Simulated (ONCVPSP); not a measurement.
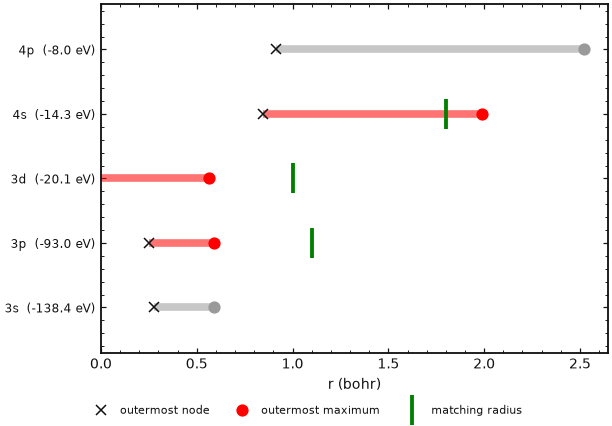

Figure 1. Outer shells of the all-electron reference atom: each bar runs from the outermost node (or the nucleus) to the outermost maximum of u(r); the tick is the radius chosen for the pseudo-wave. Shells without a tick have no pseudo-wave of their own. Levels, nodes and maxima are from ld1.x, scalar-relativistic.

- Radii against the shells: 3p: 1.10 bohr, outside the maximum; 3d: 1.00 bohr, outside the maximum; 4s: 1.80 bohr, between node and maximum.

Pseudopotential generation, with input and output: Zn

- system: zinc (Zn, Z = 30), core [Ne] 3s2, reference valence 3p6 3d10 4s1 (an ion of charge +1), valence charge 18.
- method: ONCV potential, LDA (Perdew-Wang 92), scalar-relativistic, made with ONCVPSP 4.0.1

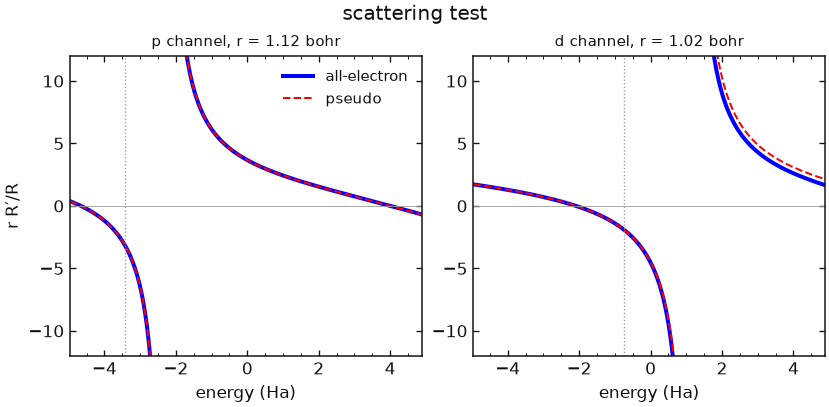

Figure 2. Logarithmic derivatives r R′/R at the test radius against energy, all-electron atom (solid) and pseudo-atom (dashed). Here R(r) is the radial function. The dotted line marks the reference energy of the channel. Not drawn: s: not judged, the stored energies step over a narrow level; f: not judged.

- Poles, where the radial function vanishes at the test radius: p: all-electron at -2.3 Ha, pseudo at -2.3 Ha; d: all-electron at 1.1 Ha, pseudo at 1.2 Ha.
- Zeros of the logarithmic derivative: p: all-electron -4.7 and 4.0 Ha, pseudo -4.7 and 4.0 Ha; d: all-electron -2.1 Ha, pseudo -2.1 Ha. The potential isn't sound: its ghost test gives GHOST(-) flagged for s at -72.3 eV; no localised positive-energy state flagged.

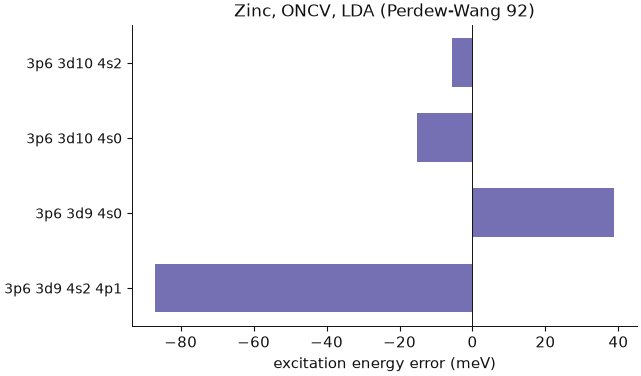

Figure 3. Errors, all-electron minus pseudo, of the energies of valence configurations relative to the unpolarised reference 3p6 3d10 4s1.

- Worst configuration: 3p6 3d9 4s2 4p1 (neutral): the error is -87 meV on an all-electron energy of +2.18 eV relative to the reference, or 4 %.
- Errors in meV: 3p6 3d10 4s2: -5.5; 3p6 3d10 4s0: -15; 3p6 3d9 4s0: +39; 3p6 3d9 4s2 4p1: -87.
- Configurations within 10 meV and within 50 meV: 1 and 3 of 4.

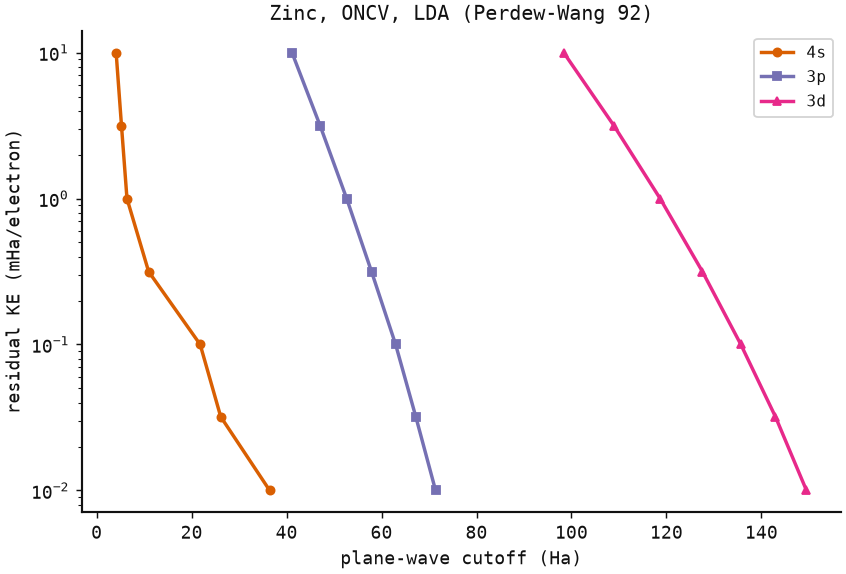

Figure 4. Residual kinetic energy of the pseudo-waves (the first of each channel, and further valence shells) beyond the plane-wave cutoff, as the generator prints it.

- Hardest wave at 1 mHa per electron: 3d, with rc = 1.00 bohr and qcut = 19 1/bohr. The optimisation minimises, but can't always remove, the kinetic energy above qcut²/2 = 180.5 Ha, and a larger rc would as a rule soften the wave at some cost in transferability.
- Cutoffs for the occupied states: 119 Ha for 1 mHa and 136 Ha for 0.1 mHa per electron. The first is set by 3d.
- Cutoffs for 1 mHa per electron: 3d: 119 Ha; 3p: 53 Ha; 4s: 6.4 Ha.

Input and output of the run follow.

**Input file**
```
# ATOM AND REFERENCE CONFIGURATION
# atsym  z   nc   nv     iexc    psfile
  Zn 30.00    4    3  -001012      upf
#
#   n    l    f
    1    0    2.00
    2    0    2.00
    2    1    6.00
    3    0    2.00
    3    1    6.00
    3    2   10.00
    4    0    1.00
#
# PSEUDOPOTENTIAL AND OPTIMIZATION
# lmax
    2
#
#   l,   rc,      ep,       ncon, nbas, qcut
    0    1.80    0.00    3    6    3.60
    1    1.10    0.00    4    8   13.20
    2    1.00    0.00    4    9   19.00
#
# LOCAL POTENTIAL
# lloc, lpopt,  rc(5),   dvloc0
    4    5    0.80    6.00
#
# VANDERBILT-KLEINMAN-BYLANDER PROJECTORs
# l, nproj, debl
    0    2    0.90
    1    3    2.80
    2    1    1.90
#
# MODEL CORE CHARGE
# icmod, fcfact, rcfact
    0    0.00    0.00
#
# LOG DERIVATIVE ANALYSIS
# epsh1, epsh2, depsh
   -5.00    5.00    0.04
#
# OUTPUT GRID
# rlmax, drl
    6.00    0.01
#
# TEST CONFIGURATIONS
# ncnf
    4
# nvcnf
#   n    l    f
    3
    3    1    6.00
    3    2   10.00
    4    0    2.00
#
    3
    3    1    6.00
    3    2   10.00
    4    0    0.00
#
    3
    3    1    6.00
    3    2    9.00
    4    0    0.00
#
    4
    3    1    6.00
    3    2    9.00
    4    0    2.00
    4    1    1.00
#
```

Launched with:
```bash
oncvpsp.x < Zn.dat > Zn.out
```

**Log (extracts)**
```
ONCVPSP  (Optimized Norm-Conservinng Vanderbilt PSeudopotential)
scalar-relativistic version 4.0.1

#   n    l    f        energy (Ha)
    1    0    2.00    -3.4974330E+02
    2    0    2.00    -4.2840990E+01
    2    1    6.00    -3.7229276E+01
    3    0    2.00    -5.0853462E+00
    3    1    6.00    -3.4186790E+00
    3    2   10.00    -7.3944773E-01
    4    0    1.00    -5.2704220E-01

Reference configufation results
  iterations    29
  all-electron total energy (Ha)   -1.79294594D+03

Begin loop to  construct optimized pseudo wave functions
and semi-local pseudopoentials for all angular momenta

   Wellstate for l =  0  n =  5
     eigenvalue =   0.3730
     asymptotic potential =   0.8730
     half-point radius =  3.9979

Calculating optimized projector #   1

 for l=   0

    Fraction of norm inside rc  0.274656
    Optimizing pswf for qcut=   3.59 a_B^-1,  ecut=   6.46 Ha
    Residual kinetic energy error=  8.57D-04 Ha

    Energy error per electron        Cutoff
         Ha          eV             Ha
         0.01000     0.27211        4.10
         0.00100     0.02721        6.39
         0.00010     0.00272       21.80
         0.00001     0.00027       36.44

Calculating optimized projector #   2

 for l=   0

    Fraction of norm inside rc  0.157425
    Optimizing pswf for qcut=   3.59 a_B^-1,  ecut=   6.46 Ha
    Residual kinetic energy error=  1.34D-03 Ha

    Energy error per electron        Cutoff
         Ha          eV             Ha
         0.01000     0.27211        4.68
         0.00100     0.02721        7.06
         0.00010     0.00272       33.22
         0.00001     0.00027       58.03

WARNING wellstate: negative energy specified for n= 4 l=  1
WARNING scattering state with energy  0.25000000
WARNING will be used for the first projector

   Wellstate for l =  1  n =  5
     eigenvalue =   0.2500
     asymptotic potential =   0.7500
     half-point radius =  5.9346

   Wellstate for l =  1  n =  6
     eigenvalue =   3.0500
     asymptotic potential =   3.5500
     half-point radius =  3.1227

Calculating optimized projector #   1

 for l=   1

    Fraction of norm inside rc  0.900207
    Optimizing pswf for qcut=  13.18 a_B^-1,  ecut=  86.88 Ha
    Residual kinetic energy error=  5.17D-08 Ha

    Energy error per electron        Cutoff
         Ha          eV             Ha
         0.01000     0.27211       41.15
         0.00100     0.02721       52.66
         0.00010     0.00272       62.97
         0.00001     0.00027       71.38

Calculating optimized projector #   2

 for l=   1

    Fraction of norm inside rc  0.018647
    Optimizing pswf for qcut=  13.18 a_B^-1,  ecut=  86.88 Ha
    Residual kinetic energy error=  4.28D-09 Ha

    Energy error per electron        Cutoff
         Ha          eV             Ha
         0.01000     0.27211       25.50
         0.00100     0.02721       38.49
         0.00010     0.00272       49.99
         0.00001     0.00027       60.06

Calculating optimized projector #   3

 for l=   1

    Fraction of norm inside rc  0.036066
    Optimizing pswf for qcut=  13.18 a_B^-1,  ecut=  86.88 Ha
    Residual kinetic energy error=  2.52D-08 Ha

    Energy error per electron        Cutoff
         Ha          eV             Ha
         0.01000     0.27211       30.85
         0.00100     0.02721       43.05
         0.00010     0.00272       53.83
         0.00001     0.00027       63.04

Calculating optimized projector #   1

 for l=   2

    Fraction of norm inside rc  0.679261
    Optimizing pswf for qcut=  19.01 a_B^-1,  ecut= 180.64 Ha
    Residual kinetic energy error=  3.51D-08 Ha

    Energy error per electron        Cutoff
         Ha          eV             Ha
         0.01000     0.27211       98.36
         0.00100     0.02721      118.67
         0.00010     0.00272      135.67
         0.00001     0.00027      149.50

Construct Vanderbilt / Kleinmman-Bylander projectors

B matrix Hermiticity error, ll=   0
   1   2    4.1370E-05

  Orthonormal projector coefficients  8.2513E+00  7.4989E-01

B matrix Hermiticity error, ll=   1
   1   2   -3.2647E-04
   1   3    7.2552E-04
   2   3    6.9831E-05

  Orthonormal projector coefficients  3.6623E+00 -1.5594E+00  3.4037E-01

Pseudoatom total energy -173.546719

Diagnostic tests using Vanderbilt-Kleinman-Bylander pseudopotentials
  1 or more projectors used as specified by nproj input data

   l    rcore       rmatch      e in        delta e   norm test  slope test

   0   1.8060734   1.8609097  -0.5270422   0.0000121   1.0000279   0.9997031
   0   1.8060734   1.8609097   0.3729578   0.0001176   1.0000920   1.0000920

   1   1.1058621   1.1394384  -3.4186790   0.0000175   1.0002272   1.0002463
   1   1.1058621   1.1394384   0.2500000   0.0001358   1.0004413   1.0004413
   1   1.1058621   1.1394384   3.0500000   0.0003205   1.0004317   1.0004317

   2   1.0049241   1.0354358  -0.7394477  -0.0000045   1.0000001   1.0000140

 Testing for bound ghosts
   n   l    E NL Schr. Eq   E Basis Diag.   E Cutoff

       0                       -2.656063     38.17  WARNING - GHOST(-)
   1   0       -0.527030       -0.519131     38.17

   2   1       -3.418662       -3.418627    323.99

   3   2       -0.739452       -0.727654    340.98

 Testing for highly-localized positive-energy ghosts
       l    <radius>/rc     E Basis Diag.   E Cutoff

Test configuration 0

   n   l     f        eae           eps        diff
   1   0  2.0000 -349.74329990
   2   0  2.0000  -42.84098997
   2   1  6.0000  -37.22927650
   3   0  2.0000   -5.08534615
   3   1  6.0000   -3.41867902   -3.41866154    1.75D-05
   3   2 10.0000   -0.73944773   -0.73945222   -4.49D-06
   4   0  1.0000   -0.52704220   -0.52703009    1.21D-05

    Total energies and differences
      AE_ref= -1.79294594D+03  AE_tst= -1.79294594D+03  dif=  0.00D+00
      PS_ref= -1.73546719D+02  PS_tst= -1.73546719D+02  dif=  2.84D-14
      PSP excitation error= -2.84D-14

Test configuration 1

   n   l     f        eae           eps        diff
   1   0  2.0000 -349.38344836
   2   0  2.0000  -42.48855167
   2   1  6.0000  -36.87619621
   3   0  2.0000   -4.72695777
   3   1  6.0000   -3.05987436   -3.06222483   -2.35D-03
   3   2 10.0000   -0.38309772   -0.38456207   -1.46D-03
   4   0  2.0000   -0.22856357   -0.22820787    3.56D-04

    Total energies and differences
      AE_ref= -1.79294594D+03  AE_tst= -1.79332020D+03  dif= -3.74D-01
      PS_ref= -1.73546719D+02  PS_tst= -1.73920777D+02  dif= -3.74D-01
      PSP excitation error= -2.02D-04

Test configuration 2

   n   l     f        eae           eps        diff
   1   0  2.0000 -350.15965261
   2   0  2.0000  -43.24567287
   2   1  6.0000  -37.63496647
   3   0  2.0000   -5.49784886
   3   1  6.0000   -3.83154102   -3.82805269    3.49D-03
   3   2 10.0000   -1.14754769   -1.14545750    2.09D-03

    Total energies and differences
      AE_ref= -1.79294594D+03  AE_tst= -1.79225640D+03  dif=  6.90D-01
      PS_ref= -1.73546719D+02  PS_tst= -1.72856629D+02  dif=  6.90D-01
      PSP excitation error= -5.56D-04

Test configuration 3

   n   l     f        eae           eps        diff
   1   0  2.0000 -350.95085343
   2   0  2.0000  -44.05598746
   2   1  6.0000  -38.44329556
   3   0  2.0000   -6.26701871
   3   1  6.0000   -4.59331638   -4.59212633    1.19D-03
   3   2  9.0000   -1.87682394   -1.87488684    1.94D-03

    Total energies and differences
      AE_ref= -1.79294594D+03  AE_tst= -1.79075350D+03  dif=  2.19D+00
      PS_ref= -1.73546719D+02  PS_tst= -1.71355709D+02  dif=  2.19D+00
      PSP excitation error=  1.43D-03

Test configuration 4

   n   l     f        eae           eps        diff
   1   0  2.0000 -349.72020785
   2   0  2.0000  -42.85166666
   2   1  6.0000  -37.23654637
   3   0  2.0000   -5.05553140
   3   1  6.0000   -3.38229828   -3.39074737   -8.45D-03
   3   2  9.0000   -0.67789353   -0.68307865   -5.19D-03
   4   0  2.0000   -0.32592681   -0.32366922    2.26D-03
   4   1  1.0000   -0.10079764   -0.10126459   -4.67D-04

    Total energies and differences
      AE_ref= -1.79294594D+03  AE_tst= -1.79286579D+03  dif=  8.01D-02
      PS_ref= -1.73546719D+02  PS_tst= -1.73463375D+02  dif=  8.33D-02
      PSP excitation error= -3.20D-03
```

**Summary**

- outcome: generated, with a ghost state
- cutoffs needed: 119 Ha and 136 Ha (the cutoffs at which the residual kinetic energy of the hardest occupied pseudo-wave falls to 1 and 0.1 mHa per electron)
- ghost test: GHOST(-) flagged for s at -72.3 eV; no localised positive-energy state flagged
- largest excitation error: -87 meV (all-electron minus pseudo) for 3p6 3d9 4s2 4p1, out of 4 test configurations
- range over which the phases arctan(r R′/R) at the test radius agree within 0.05 rad (a looser test near the poles than one of phase shifts): p: over the whole range computed; d: up to about 3.9 Ha; s: not judged, the stored energies step over a narrow level; f: not judged, local potential alone
- hardware: 1 CPU thread, shared host
- wall time: 4.5 s

**Remarks**

The potential has a bound ghost state, so it can't be used as it stands. Warnings of the program, in the generation or the tests: wellstate: negative energy specified for n= 4 l= 1.
